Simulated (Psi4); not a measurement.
**Run report: C2H4AlFO, single-point calculation**

- system: C2H4AlFO
- method: MP2/def2-TZVP, RHF (Psi4 1.11)

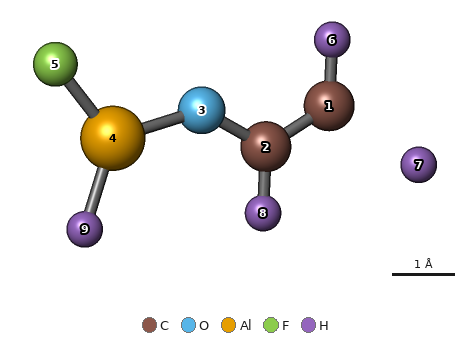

*The input geometry (ball-and-stick view, seen at a tilt; atoms are numbered from 1 in the order of the input). Sticks mark near contacts.*

Input (c2h4alfo.py):
```python
import psi4

psi4.set_memory(1600000000)
psi4.set_num_threads(1)
psi4.core.set_output_file('run.log', False)

with open('c2h4alfo.xyz') as f:
    atoms = ''.join(f.readlines()[2:])
geom = psi4.geometry('0 1\n' + atoms + 'symmetry c1')

psi4.set_options({
    'basis': 'def2-TZVP',
    'num_frozen_docc': 9,
})

E = psi4.energy('mp2', molecule=geom)
print(f'mp2 energy: {E:.10f} Eh')
```

File c2h4alfo.xyz:
```
9
C2H4AlFO
C     -0.789418     0.017591     1.196223
C      0.044582     0.064791     0.167823
O      1.262882     0.634191     0.231923
Al     2.573382     0.896991    -0.792477
F      3.860182     1.679291    -0.142677
H     -0.525118     0.442991     2.156423
H     -2.527700    -0.832200     0.988500
H     -0.226418    -0.365409    -0.796477
H      2.596882     0.436891    -2.287977
```

Command:
```bash
python c2h4alfo.py
```

Log:
```
SCF Algorithm Type (re)set to DF.

   => Loading Basis Set <=

    Name: DEF2-TZVP
    Role: ORBITAL
    Keyword: BASIS

         ---------------------------------------------------------
                                   SCF
                              RHF Reference
                        1 Threads,   1525 MiB Core
         ---------------------------------------------------------

  ==> Geometry <==

    Molecular point group: c1
    Full point group: C1

    Geometry (in Angstrom), charge = 0, multiplicity = 1:

       Center              X                  Y                   Z               Mass
    ------------   -----------------  -----------------  -----------------  -----------------
         C           -2.493135499876    -0.725894212484     1.240151118685    12.000000000000
         C           -1.659135499876    -0.678694212484     0.211751118685    12.000000000000
         O           -0.440835499876    -0.109294212484     0.275851118685    15.994914619570
         AL           0.869664500124     0.153505787516    -0.748548881315    26.981538530000
         F            2.156464500124     0.935805787516    -0.098748881315    18.998403162730
         H           -2.228835499876    -0.300494212484     2.200351118685     1.007825032230
         H           -4.231417499876    -1.575685212484     1.032428118685     1.007825032230
         H           -1.930135499876    -1.108894212484    -0.752548881315     1.007825032230
         H            0.893164500124    -0.306594212484    -2.244048881315     1.007825032230

  Running in c1 symmetry.

  Rotational constants: A =      0.64489  B =      0.05595  C =      0.05148 [cm^-1]
  Rotational constants: A =  19333.33373  B =   1677.26302  C =   1543.36889 [MHz]
  Nuclear repulsion =  199.344029168840990

  Charge       = 0
  Multiplicity = 1
  Electrons    = 46
  Nalpha       = 23
  Nbeta        = 23

  ==> Algorithm <==

  SCF Algorithm Type is DF.
  DIIS enabled.
  MOM disabled.
  Fractional occupation disabled.
  Guess Type is SAD.
  Energy threshold   = 1.00e-08
  Density threshold  = 1.00e-08
  Integral threshold = 1.00e-12

  ==> Primary Basis <==

  Basis Set: DEF2-TZVP
    Blend: DEF2-TZVP
    Number of shells: 73
    Number of basis functions: 185
    Number of Cartesian functions: 210
    Spherical Harmonics?: true
    Max angular momentum: 3

   => Loading Basis Set <=

    Name: (DEF2-TZVP AUX)
    Role: JKFIT
    Keyword: DF_BASIS_SCF

  ==> Integral Setup <==

  DFHelper Memory: AOs need 0.126 GiB; user supplied 1.118 GiB.
  SCF_SUBTYPE=INCORE selected. In-core MEM_DF algorithm will be used.
  Using in-core AOs.

  ==> MemDFJK: Density-Fitted J/K Matrices <==

    J tasked:                   Yes
    K tasked:                   Yes
    wK tasked:                   No
    Memory [MiB]:              1144
    Algorithm:                 Core
    Schwarz Cutoff:           1E-12
    Mask sparsity (%):       9.2505
    Fitting Condition:        1E-10

   => Auxiliary Basis Set <=

  Basis Set: (DEF2-TZVP AUX)
    Blend: DEF2-UNIVERSAL-JKFIT
    Number of shells: 162
    Number of basis functions: 504
    Number of Cartesian functions: 599
    Spherical Harmonics?: true
    Max angular momentum: 4

  Minimum eigenvalue in the overlap matrix is 1.7674145069E-04.
  Reciprocal condition number of the overlap matrix is 2.4903577484E-05.
    Using symmetric orthogonalization.

  ==> Pre-Iterations <==

  SCF Guess: Superposition of Atomic Densities via on-the-fly atomic UHF (no occupation information).

   -------------------------
    Irrep   Nso     Nmo
   -------------------------
     A        185     185
   -------------------------
    Total     185     185
   -------------------------

  ==> Iterations <==

                           Total Energy        Delta E     RMS |[F,P]|

   @DF-RHF iter SAD:  -492.75854389676437   -4.92759e+02   0.00000e+00
   @DF-RHF iter   1:  -494.14033856611366   -1.38179e+00   3.50243e-03 ADIIS/DIIS
   @DF-RHF iter   2:  -494.27189131137965   -1.31553e-01   2.45771e-03 ADIIS/DIIS
   @DF-RHF iter   3:  -494.34658046896425   -7.46892e-02   2.39439e-04 ADIIS/DIIS
   @DF-RHF iter   4:  -494.34860026473939   -2.01980e-03   8.58215e-05 DIIS
   @DF-RHF iter   5:  -494.34883350829199   -2.33244e-04   3.58563e-05 DIIS
   @DF-RHF iter   6:  -494.34887490304465   -4.13948e-05   1.13259e-05 DIIS
   @DF-RHF iter   7:  -494.34888203458291   -7.13154e-06   3.74101e-06 DIIS
   @DF-RHF iter   8:  -494.34888294609999   -9.11517e-07   1.74899e-06 DIIS
   @DF-RHF iter   9:  -494.34888309066662   -1.44567e-07   5.03319e-07 DIIS
   @DF-RHF iter  10:  -494.34888310459985   -1.39332e-08   1.49690e-07 DIIS
   @DF-RHF iter  11:  -494.34888310554697   -9.47125e-10   5.10945e-08 DIIS
   @DF-RHF iter  12:  -494.34888310561848   -7.15090e-11   1.49409e-08 DIIS
   @DF-RHF iter  13:  -494.34888310562422   -5.74119e-12   4.16065e-09 DIIS
  Energy and wave function converged.

  ==> Post-Iterations <==

    Orbital Energies [Eh]
    ---------------------

    Doubly Occupied:

       1A    -58.510471     2A    -26.264016     3A    -20.580515
       4A    -11.313547     5A    -11.282385     6A     -4.924753
       7A     -3.241736     8A     -3.239895     9A     -3.239123
      10A     -1.550615    11A     -1.386282    12A     -1.023234
      13A     -0.794635    14A     -0.722415    15A     -0.678158
      16A     -0.641495    17A     -0.635175    18A     -0.629746
      19A     -0.592437    20A     -0.523482    21A     -0.486196
      22A     -0.402142    23A     -0.366104

    Virtual:

      24A      0.057735    25A      0.061035    26A      0.094410
      27A      0.123521    28A      0.156985    29A      0.159835
      30A      0.207835    31A      0.214673    32A      0.256254
      33A      0.269864    34A      0.281379    35A      0.303172
      36A      0.313469    37A      0.317255    38A      0.340655
      39A      0.363950    40A      0.370357    41A      0.387181
      42A      0.425425    43A      0.429483    44A      0.456341
      45A      0.481330    46A      0.490473    47A      0.524522
      48A      0.548660    49A      0.592062    50A      0.615839
      51A      0.649381    52A      0.681442    53A      0.684192
      54A      0.726607    55A      0.760086    56A      0.801260
      57A      0.813545    58A      0.826623    59A      0.849118
      60A      0.867632    61A      0.870611    62A      0.898238
      63A      0.906659    64A      0.913850    65A      0.942859
      66A      0.947931    67A      0.988092    68A      1.015241
      69A      1.033635    70A      1.060785    71A      1.073637
      72A      1.103890    73A      1.137375    74A      1.149066
      75A      1.172482    76A      1.192089    77A      1.200414
      78A      1.279446    79A      1.352554    80A      1.352743
      81A      1.403750    82A      1.410285    83A      1.464803
      84A      1.513555    85A      1.630720    86A      1.716505
      87A      1.718122    88A      1.729544    89A      1.828915
      90A      1.875059    91A      1.888724    92A      1.948404
      93A      1.977122    94A      2.015244    95A      2.041434
      96A      2.109711    97A      2.111563    98A      2.190824
      99A      2.201174   100A      2.212941   101A      2.248320
     102A      2.251329   103A      2.321199   104A      2.367521
     105A      2.386068   106A      2.413365   107A      2.419557
     108A      2.488822   109A      2.540322   110A      2.581572
     111A      2.677745   112A      2.685824   113A      2.705449
     114A      2.714983   115A      2.822846   116A      2.863334
     117A      2.864827   118A      2.912100   119A      2.952870
     120A      2.975286   121A      2.983574   122A      3.030115
     123A      3.059716   124A      3.069403   125A      3.197305
     126A      3.205240   127A      3.293495   128A      3.366652
     129A      3.391430   130A      3.423507   131A      3.549501
     132A      3.561732   133A      3.571101   134A      3.616177
     135A      3.666574   136A      3.678956   137A      3.728213
     138A      3.758507   139A      3.773661   140A      3.829226
     141A      3.919618   142A      3.937525   143A      4.055028
     144A      4.154337   145A      4.227445   146A      4.395532
     147A      4.452906   148A      4.677948   149A      4.716857
     150A      4.845740   151A      4.919276   152A      5.007879
     153A      5.054672   154A      5.585543   155A      5.595562
     156A      5.821644   157A      5.914060   158A      6.285202
     159A      6.568450   160A      6.664977   161A      6.952527
     162A      7.067039   163A      7.276770   164A      7.405845
     165A      7.406774   166A      7.412215   167A      7.419513
     168A      7.421257   169A      7.421373   170A      7.426919
     171A      7.527477   172A      7.677212   173A      8.306974
     174A      8.951948   175A      8.997257   176A      9.145278
     177A      9.220949   178A      9.315405   179A      9.867889
     180A     10.189967   181A     10.471768   182A     23.015841
     183A     23.831753   184A     45.482234   185A     58.670287

    Final Occupation by Irrep:
              A
    DOCC [    23 ]
    NA   [    23 ]
    NB   [    23 ]

  @DF-RHF Final Energy:  -494.34888310562422

   => Energetics <=

    Nuclear Repulsion Energy =            199.3440291688409900
    One-Electron Energy =               -1081.3287083724915192
    Two-Electron Energy =                 387.6357960980263329
    Total Energy =                       -494.3488831056242248

Computation Completed

Properties will be evaluated at   0.000000,   0.000000,   0.000000 [a0]

Properties computed using the SCF density matrix

 Multipole Moments:

 ------------------------------------------------------------------------------------
     Multipole            Electronic (a.u.)      Nuclear  (a.u.)        Total (a.u.)
 ------------------------------------------------------------------------------------

 L = 1.  Multiply by 2.5417464519 to convert [e a0] to [Debye]
 Dipole X            :          9.9087515           -9.8713907            0.0373608
 Dipole Y            :          3.9243113           -4.1115239           -0.1872126
 Dipole Z            :         -1.6468467            1.0101124           -0.6367343
 Magnitude           :                                                    0.6647368

 ------------------------------------------------------------------------------------

	total time  =          3 seconds =       0.05 minutes

  //>>>>>>>>>>>>>>>>>>>>>>>>>>>>>>>>>>>//
  //               DFMP2               //
  //<<<<<<<<<<<<<<<<<<<<<<<<<<<<<<<<<<<//

   => Loading Basis Set <=

    Name: (DEF2-TZVP AUX)
    Role: RIFIT
    Keyword: DF_BASIS_MP2

	 --------------------------------------------------------
	                          DF-MP2
	      2nd-Order Density-Fitted Moller-Plesset Theory
	              RMP2 Wavefunction,   1 Threads

	 --------------------------------------------------------

   => Auxiliary Basis Set <=

  Basis Set: (DEF2-TZVP AUX)
    Blend: DEF2-TZVP-RI
    Number of shells: 145
    Number of basis functions: 477
    Number of Cartesian functions: 590
    Spherical Harmonics?: true
    Max angular momentum: 4

	 --------------------------------------------------------
	                 NBF =   185, NAUX =   477
	 --------------------------------------------------------
	   CLASS    FOCC     OCC    AOCC    AVIR     VIR    FVIR
	   PAIRS       9      23      14     162     162       0
	 --------------------------------------------------------

	-----------------------------------------------------------
	 ==================> DF-MP2 Energies <====================
	-----------------------------------------------------------
	 Reference Energy          =    -494.3488831056242248 [Eh]
	 Singles Energy            =      -0.0000000000000000 [Eh]
	 Same-Spin Energy          =      -0.2145240124004633 [Eh]
	 Opposite-Spin Energy      =      -0.6685218294368369 [Eh]
	 Correlation Energy        =      -0.8830458418373003 [Eh]
	 Total Energy              =    -495.2319289474615402 [Eh]
	-----------------------------------------------------------
	 ================> DF-SCS-MP2 Energies <==================
	-----------------------------------------------------------
	 SCS Same-Spin Scale       =       0.3333333333333333 [-]
	 SCS Opposite-Spin Scale   =       1.2000000000000000 [-]
	 SCS Same-Spin Energy      =      -0.0715080041334878 [Eh]
	 SCS Opposite-Spin Energy  =      -0.8022261953242042 [Eh]
	 SCS Correlation Energy    =      -0.8737341994576920 [Eh]
	 SCS Total Energy          =    -495.2226173050819398 [Eh]
	-----------------------------------------------------------

	total time  =          1 seconds =       0.02 minutes
```

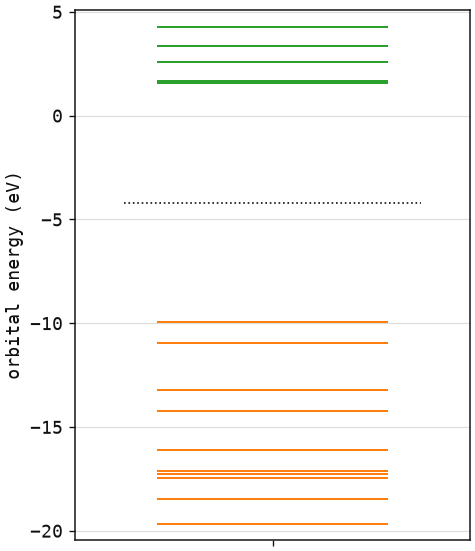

*Orbital energies near the frontier (SCF reference); the dotted line parts filled from empty levels, and levels within 0.02 eV of each other stand side by side.*

Highest filled −9.96 eV, lowest empty 1.57 eV, 11.53 eV apart.

Results in brief:

- outcome: converged
- total energy: −495.231929 hartree
- SCF energy: −494.348883 hartree
- MP2 energy: −495.231929 hartree
- correlation energy: −0.883046 hartree
- basis functions: 185
- HOMO of the SCF reference: −9.96 eV
- LUMO of the SCF reference: 1.57 eV
- hardware: 1 thread of Intel Xeon @ 2.50GHz (Skylake/Cascade Lake), 96 GiB of memory available, shared host
- wall time: 5.7 s
- peak memory: 0.34 GiB
